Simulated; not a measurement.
# Al3NiPt2: from a guess to a relaxed structure

The task: take a trial cell of Al3NiPt2 to zero force and stress.

Program: an electronic-structure code. Level of theory: DFT PBE, scalar-relativistic, plane waves, PAW. These are calculated values, not measurements.

## (1) Starting point

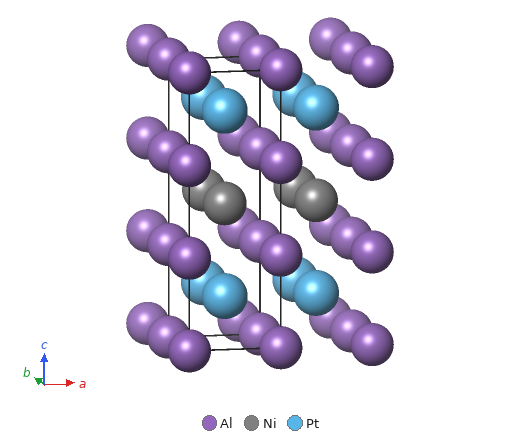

Start, viewed slightly off an axis; aluminium purple, nickel grey, platinum blue. 2×2×1 cells are drawn. Atoms on the faces are drawn again on the opposite ones.

Structure file:

```cif
data_structure
_symmetry_space_group_name_H-M 'P4/mmm'
_symmetry_Int_Tables_number 123
_cell_length_a 3.0970
_cell_length_b 3.0970
_cell_length_c 9.2909
_cell_angle_alpha 90.000
_cell_angle_beta 90.000
_cell_angle_gamma 90.000
_cell_volume 89.11
loop_
_atom_site_label
_atom_site_type_symbol
_atom_site_symmetry_multiplicity
_atom_site_Wyckoff_symbol
_atom_site_fract_x
_atom_site_fract_y
_atom_site_fract_z
_atom_site_occupancy
Al1 Al 2 g 0.00000 0.00000 0.66667 1
Al2 Al 1 a 0.00000 0.00000 0.00000 1
Ni1 Ni 1 d 0.50000 0.50000 0.50000 1
Pt1 Pt 2 h 0.50000 0.50000 0.83333 1
```

The start is an ordering of an alloy on its end members' structure types: elements ordered on the sites of the AlNi type, Ni/Pt on Ni (P4/mmm, No. 123).

## (2) A first look at the guess

input.yaml

```yaml
crystal:
  lattice:
    - [3.0969758, 0.0, 0.0]
    - [0.0, 3.0969758, 0.0]
    - [0.0, 0.0, 9.29092739]
  atoms:
    - { symbol: Al, position: [0.0, 0.0, 0.66666667] }
    - { symbol: Al, position: [0.0, 0.0, 0.0] }
    - { symbol: Al, position: [0.0, 0.0, 0.33333333] }
    - { symbol: Ni, position: [0.5, 0.5, 0.5], spin: 2.0 }
    - { symbol: Pt, position: [0.5, 0.5, 0.83333333] }
    - { symbol: Pt, position: [0.5, 0.5, 0.16666667] }
basis:
  ecutwfc: 420
kpoints:
  mp_grid: { grid: [6, 6, 2] }
hamiltonian:
  xc: pbe
scf:
  occupations: { method: gaussian, width: 0.1 }
  lower_state_search: "off"
output:
  forces: true
  stress: true
  eigenvalues: true
  populations: true
magnetization:
  spin_polarized: true
```

The run is started by

```sh
dft run input.yaml --threads 1 --pin off --max-ram 2560MiB --backend cpu --events-out ev --progress --plain --runs-dir out
```

What it wrote (excerpt; [...] marks lines left out):

```text
Warning: RAYON_NUM_THREADS=1 ignored (pool sized by the plan → 1); use --threads N
[...]
Pseudopotentials: kind: paw
Pseudopotential: Al, paw, valence charge 3, recommended cutoff 420 eV (normal), Al.paw
Pseudopotential: Ni, paw, valence charge 18, recommended cutoff 420 eV (normal), Ni.paw
Pseudopotential: Pt, paw, valence charge 18, recommended cutoff 420 eV (normal), Pt.paw
Functional definition: PBE
[...]
Crystal: 6 atoms, lattice volume = 89.112 Å³
Basis set: ecut = 420 eV, 1775 PW (Γ), exchange–correlation on 48×48×128 points (8 copies of the dense FFT grid, shifted against one another)
Bands: 39, of which v1, the nominal top of the filled ones, is band 32 counted from 1 (31 counted from 0)
Symmetry: 16 space group operations
Space group: P4/mmm (ITA 123), of the structure as read, at distance tolerance 4.5e-5 Å
[...]
WARN: the starting moments were not kept: the SCF closed with an absolute magnetisation of 6.6e-6 μB, where they sum to 2 μB in size (1 site). That is at most 0.1 of that sum. Measured as dr2_m measures the in/out step, that magnetisation stands 4.9e-11 eV from none, at or under the [...]
--- Forces (eV/Å), atoms counted from 1 ---
  atom   1  Al     0.00000000     0.00000000    -0.90321867
  atom   2  Al    -0.00000000     0.00000000     0.00000000
  atom   3  Al    -0.00000000     0.00000000     0.90321867
  atom   4  Ni     0.00000000    -0.00000000     0.00000000
  atom   5  Pt     0.00000000     0.00000000    -0.06008738
  atom   6  Pt    -0.00000000     0.00000000     0.06008738
[...]
--- Stress (GPa, compression-positive) ---
       -7.260854      -0.000000       0.000000
       -0.000000      -7.260854       0.000000
        0.000000       0.000000      -9.930551
  P = ⅓ Tr σ = -8.1508 GPa (-81.508 kbar)
--- Band table (eV; the first three rows and the last of 40) ---
[...]
--- Löwdin populations: 6 sites ---
  site symbol       q [e]    m [muB]
     0     Al      3.2280     0.0000
     1     Al      3.1323     0.0000
     2     Al      3.2280     0.0000
     3     Ni     17.4959     0.0000
     4     Pt     17.7305     0.0000
     5     Pt     17.7305     0.0000
  spilling = 0.007219 (of n_electrons = 63.000000)
```

Run time: 5.3 s. Hardware: 1 thread of AMD EPYC 9R45 (Zen 5), shared host; peak memory 0.47 GiB.

Per atom:

| atom | Löwdin electrons |
| --- | --- |
| Al1 | 3.23 |
| Al2 | 3.13 |
| Al3 | 3.23 |
| Ni4 | 17.50 |
| Pt5 | 17.73 |
| Pt6 | 17.73 |

The Löwdin counts miss 0.45 of the 63 electrons, which the atomic orbitals do not span, so they are no charges.

From the probe: pressure -8.2 GPa, largest force 0.90 eV/Å, gap on this mesh none (metal). A cheap, loose relaxation comes first.

(Part 1 of 3 ends here.)
